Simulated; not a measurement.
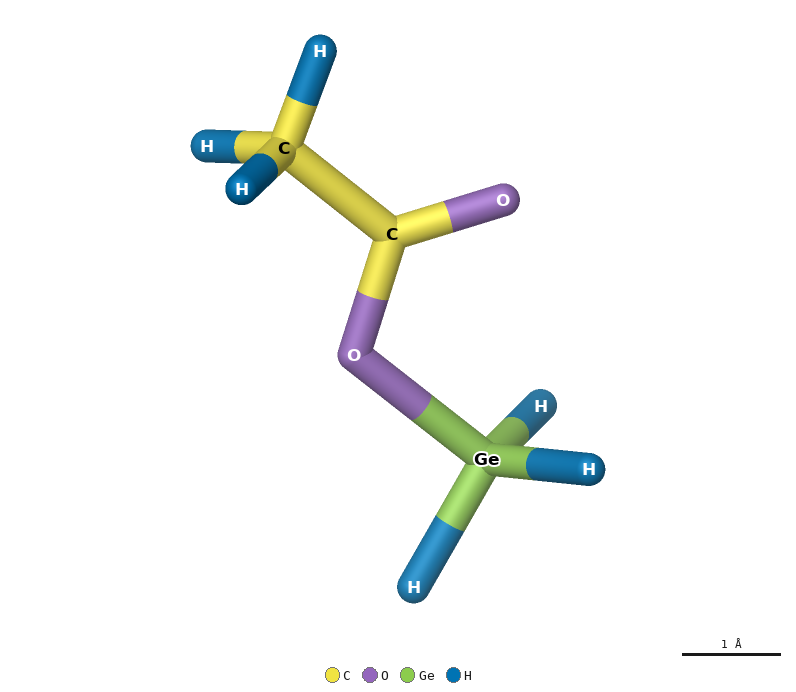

Starting geometry of the run.

Input file:

```yaml
crystal:
  periodic: [false, false, false]
  atoms:
    - {symbol: C, position_ang: [-0.090474, -1.581416, 1.218867]}
    - {symbol: C, position_ang: [-0.290492, -0.567804, 0.135392]}
    - {symbol: O, position_ang: [-1.119195, -0.649998, -0.741095]}
    - {symbol: O, position_ang: [0.544505, 0.461457, 0.221681]}
    - {symbol: Ge, position_ang: [0.290166, 1.698243, -1.108113]}
    - {symbol: H, position_ang: [-0.791466, -2.402637, 1.093689]}
    - {symbol: H, position_ang: [0.935457, -1.952940, 1.189061]}
    - {symbol: H, position_ang: [-0.234364, -1.109004, 2.192449]}
    - {symbol: H, position_ang: [-1.116612, 2.283817, -0.984674]}
    - {symbol: H, position_ang: [1.370938, 2.720601, -0.735552]}
    - {symbol: H, position_ang: [0.566739, 1.042679, -2.461205]}
basis:
  gaussian: {orbitals: def2-SVP}
hamiltonian: {xc: {name: BLYP}}
md: {timestep: 2 fs, n_steps: 20, ensemble: nve, temperature: 1500, initial_velocities: maxwell_boltzmann, seed: 906}
```

It was started with:

```sh
dft run in.yaml --threads 4 --pin off --events-out ev --progress --plain --max-ram 10444MiB
```

What the program printed (its end):

```
mean field -62771.65111813 eV, -2306.8156304379 hartree, gradient 1.4e-5 eV, S^2 0.000000; 1 other end points of the search recorded, 0 dependent functions left out
the calculation of the forces begins
reference -62771.65148516 eV, -2306.8156439261 hartree; 33, 33 occupied and 85, 85 virtual orbitals, 1301 factors
md step    20: t =    40.00 fs  T =   920.6 K  F+E_penalty+E_count = -62771.65111813 eV  E_kin = 1.071011 eV  conserved = -62770.58010670 eV  (31 SCF iters)
Total energy: -62771.65148516 eV, -2306.8156439261 hartree
Atom 0 at    -0.297853    -1.577332     1.340075 Å, force    -0.045672    -2.168284    -0.102295 eV/Å
Atom 1 at    -0.144410    -0.626554     0.120236 Å, force     0.169667     3.031533     1.229838 eV/Å
Atom 2 at    -0.854996    -0.433441    -0.878491 Å, force    -0.942488    -1.709643    -0.000850 eV/Å
Atom 3 at     0.771621     0.376896     0.326462 Å, force    -0.616505    -0.837620    -0.504037 eV/Å
Atom 4 at     0.205128     1.679671    -1.127247 Å, force     1.119426    -0.448463     0.655099 eV/Å
Atom 5 at    -1.424463    -2.067579     1.577080 Å, force     2.749484     1.501061    -0.855084 eV/Å
Atom 6 at     0.413793    -2.482943     1.057913 Å, force    -1.211076     1.152849     0.692664 eV/Å
Atom 7 at     0.181930    -1.087175     2.266773 Å, force    -0.790526    -0.529898    -1.116658 eV/Å
Atom 8 at    -1.074605     2.346423    -0.525221 Å, force     0.084909    -0.161783    -0.335431 eV/Å
Atom 9 at     1.466431     2.626692    -0.821166 Å, force    -0.512017    -0.269659    -0.291246 eV/Å
Atom 10 at     0.227146     1.141577    -2.628930 Å, force    -0.005202     0.439908     0.628002 eV/Å
Dipole moment:    -0.049871    -0.102782     0.147989 e Å
```

Self-consistency was reached.

Cost: the calculation behind this (11 atoms in its input) took 27 s of wall time on 4 threads of Arm Neoverse V1. The host was shared, so the time is rough. The program was a development build.
